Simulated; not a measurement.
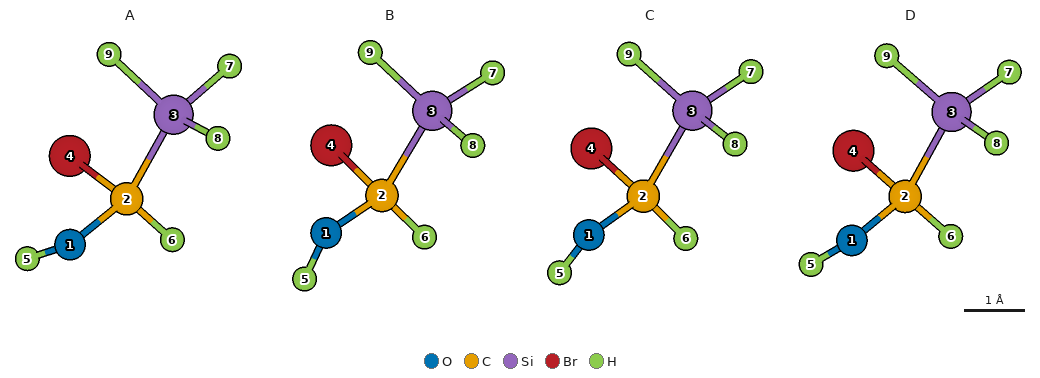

4 geometries from one relaxation of CH₅BrOSi, in shuffled order. A ball-and-stick model, seen from a free direction.

The run was meant to prepare an end point of a later path (torsion) calculation, from a guessed geometry; whether the relaxed structure still is that end point isn't judged here.

The calculation used RKS PBE0/def2-mTZVP. Settings: no spin polarisation; force threshold 0.015 eV/Å; at most 40 steps.

Order the frames from highest to lowest energy.

A, D, C, B. They are steps 0, 1, 3, 9, at +48.8 kJ/mol, +15.0 kJ/mol, +2.59 kJ/mol relative to the last. H5 moves most after the best rigid fit: 0.51 Å. Largest moves by element: H 0.51 Å, Br 0.24 Å, O 0.21 Å, C 0.11 Å, Si 0.07 Å. Among the contacts that change: C2–Br4 1.927 → 2.015 Å, Si3–H9 1.557 → 1.482 Å, C2–Si3 1.837 → 1.905 Å, O1–H5 1.030 → 0.966 Å. Bond angles that change, for instance: C2–O1–H5 103.3° → 109.7°, O1–C2–Si3 116.5° → 110.1°, H7–Si3–H9 105.6° → 111.2°. Among other motions, groups turn about O1–C2 by about 45°. Over 8 accepted moves (9 points after the start) the energy falls by 48.8 kJ/mol. Largest force component: 2.5 eV/Å at the start, 0.0088 eV/Å at the end. The line search rejected the trial step at point 5 of the run, counted from 0. Cost: 42 s on 2 threads of Arm Neoverse V2, with other jobs on the host, peak memory 0.27 GiB.
